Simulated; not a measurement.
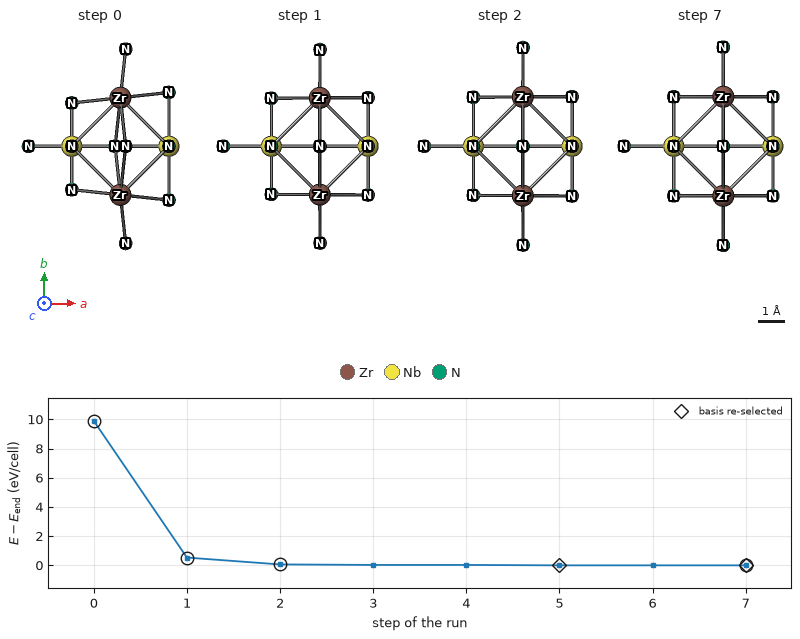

Frames of a relaxation of crystalline ZrNbN$_{3}$ (built on the CsInF3-225 type type), marked on the history of the run. A ball-and-stick model of the atoms within 4.2 Å of the atom that moves most (axes of the conventional cell (4 times the calculation's cell)), seen along the c axis. Lengths and directions refer to the drawn axes.

These are results of DFT, PBEsol, plane waves, PAW, not measurements.

Input
```yaml
crystal:
  lattice:
    - [0.0, 3.87673965, 3.87673965]
    - [3.87673965, 0.0, 3.87673965]
    - [3.87673965, 3.87673965, 0.0]
  atoms:
    - { symbol: Zr, position: [0.25, 0.25, 0.25] }
    - { symbol: Zr, position: [0.75, 0.75, 0.75] }
    - { symbol: Nb, position: [0.5, 0.5, 0.5] }
    - { symbol: Nb, position: [0.0, 0.0, 0.0] }
    - { symbol: "N", position: [0.22295747, 0.22295747, 0.77704253] }
    - { symbol: "N", position: [0.22295747, 0.77704253, 0.77704253] }
    - { symbol: "N", position: [0.77704253, 0.77704253, 0.22295747] }
    - { symbol: "N", position: [0.22295747, 0.77704253, 0.22295747] }
    - { symbol: "N", position: [0.77704253, 0.22295747, 0.77704253] }
    - { symbol: "N", position: [0.77704253, 0.22295747, 0.22295747] }
kpoints:
  mp_grid: { grid: [6, 6, 6] }
hamiltonian:
  xc: pbesol
scf:
  occupations: { method: fermi_dirac, width: 0.03 }
relax:
  f_tol: 0.01
  cell: {}
  max_steps: 120
```

Launched with:
```bash
dft run input.yaml --threads 4 --pin off --max-ram 4608MiB --backend cpu --events-out ev --progress --plain --runs-dir out
```

> What happens along the run?

Over 5 accepted moves (7 points after the start) the energy falls by 9.899 eV per cell of the calculation. The largest force component goes from 15 to under 0.0001 eV/Å. The pressure goes from 39.18 to 0.01 GPa. At 2 points the geometry stayed and the basis and grid were re-selected for the new cell (energy shift of 27.5 meV per cell of the calculation at most each time). The largest moves relative to the cell, 0.21 Å, are those of N5, N6, N7, N8, N9 and N10. N10 goes along +a. Zr and Nb stay in place. Cell: a = b = c 7.753 → 7.911 Å (+2.0 %). Volume +6.2 %. Near-neighbour distances that change, for instance: Nb4–N10 1.729 → 1.978 Å, Nb3–N10 2.148 → 1.978 Å, Zr1–Nb3 3.357 → 3.425 Å, Zr1–N10 2.749 → 2.797 Å. Among the angles between lasting bonds that change: Zr1–N10–Zr1 171.3° → 180.0°, Zr1–N10–Nb3 85.6° → 90.0°, Zr1–N10–Nb4 94.4° → 90.0°. The space group (tolerance 0.01 Å) goes from Fm-3m (No. 225) to Pm-3m (No. 221). From step 0 to 1: N atoms move most (0.20 Å), volume −1.3 %, energy −9.367 eV per cell of the calculation. From step 1 to 2: volume +6.3 %, energy −0.469 eV per cell of the calculation. From step 2 to 7: volume +1.2 %, energy −63.2 meV per cell of the calculation.

```csv
step,"E − E(0), meV/atom","largest force component, eV/Å","pressure, GPa","volume, Å³/atom",note
0,0.00,15.4848,39.18,11.653,
1,-936.70,0.9221,19.68,11.505,
2,-983.63,0.7860,2.58,12.233,
3,-987.23,0.0644,0.27,12.344,
4,-987.22,0.0001,0.00,12.358,
5,-989.97,0.0001,0.34,12.358,"same geometry, new basis"
6,-989.94,0.0000,0.01,12.375,
7,-989.95,0.0001,0.01,12.375,"same geometry, new basis"
```

The PBEsol relaxation behind this (10 atoms in its input) took 12 s on 4 threads of Arm Neoverse V1, with a peak memory of 0.55 GiB. The host was shared, so the time is rough. The program was a development build.
